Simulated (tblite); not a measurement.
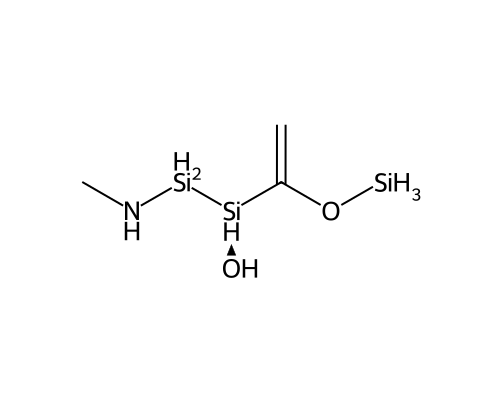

Simulated data, not a measurement (program: tblite).

Skeletal drawing of a molecule.

Write the SMILES.

C=C(O[SiH3])[Si@@H](O)[SiH2]NC

What is the molecular formula?

C3H13NO2Si3.

An optimisation with GFN2-xTB gave a structure of which point group?

C1.

Timing: the GFN2-xTB harmonic vibrations run behind this (22 atoms in its input) took 2.3 s (wall time) on one thread of Arm Neoverse N1, with a peak memory of 0.19 GiB. The host was shared with other jobs, which can slow a run.
